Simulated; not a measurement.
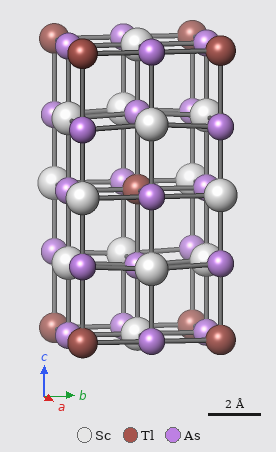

Starting structure of crystalline Sc₃TlAs₄ (built on the Li3TaO4-139 type type). Style: ball-and-stick. Shown: the conventional cell (2 times the calculation's cell), slightly off an axis. Lengths and directions refer to the drawn axes.

Method: DFT, r2SCAN+rVV10, plane waves, PAW.

Input
```yaml
crystal:
  lattice:
    - [-2.7435470068, 2.7435470068, 5.6691778823]
    - [2.7435470068, -2.7435470068, 5.6691778823]
    - [2.7435470068, 2.7435470068, -5.6691778823]
  atoms:
    - { symbol: Sc, position: [0.5, 0.5, 0.0] }
    - { symbol: Sc, position: [0.25, 0.75, 0.5] }
    - { symbol: Sc, position: [0.75, 0.25, 0.5] }
    - { symbol: Tl, position: [0.0, 0.0, 0.0] }
    - { symbol: As, position: [0.0, 0.5, 0.5] }
    - { symbol: As, position: [0.7366440344, 0.7366440344, 0.0] }
    - { symbol: As, position: [0.5, 0.0, 0.5] }
    - { symbol: As, position: [0.2633559656, 0.2633559656, 0.0] }
kpoints:
  mp_grid: { grid: [6, 6, 6] }
hamiltonian:
  xc: r2scan
  dispersion: rvv10
scf:
  occupations: { method: fermi_dirac, width: 0.03 }
relax:
  f_tol: 0.01
  cell: {}
  max_steps: 120
```

Run as
```bash
dft run input.yaml --threads 4 --pin off --max-ram 4608MiB --backend cpu --events-out ev --progress --plain --runs-dir out
```

**Where does the relaxation end?**

The atoms keep their places relative to the cell (all moves are under 0.005 Å). The volume changes by +1.9 %, with a = b 5.487 → 5.521 Å (+0.6 %), c 11.338 → 11.411 Å (+0.6 %). Near-neighbour distances that change, for instance: Tl4–As6 2.986 → 3.005 Å, Sc2–As5 2.835 → 2.853 Å, Sc1–As6 2.683 → 2.701 Å, Sc2–As6 2.748 → 2.765 Å. The space group stays I4/mmm (No. 139). The energy falls by 2.1 meV per atom in 2 accepted moves (4 points after the start). The largest force component goes from 0.031 to 0.00038 eV/Å. The pressure goes from 1.66 to 0.00 GPa. The line search rejected the trial step at point 1 of the run. At 1 point the geometry stayed and the basis and grid were re-selected for the new cell (energy shift of 0.1 meV per atom at most each time). Cost: 66 s on 4 threads of Arm Neoverse V2, with other jobs on the host, peak memory 1.7 GiB.

Final geometry:

```
Sc Tl As
1.0
    -2.76063    2.76063    5.70568
     2.76063   -2.76063    5.70568
     2.76063    2.76063   -5.70568
Sc Tl As
3 1 4
Cartesian
  2.7606 2.7606 0.0000
  2.7606 0.0000 2.8528
  0.0000 2.7606 2.8528
  2.7606 2.7606 5.7057
  0.0000 2.7606 5.7057
  2.7606 2.7606 2.7008
  2.7606 0.0000 5.7057
  2.7606 2.7606 -2.7008
```
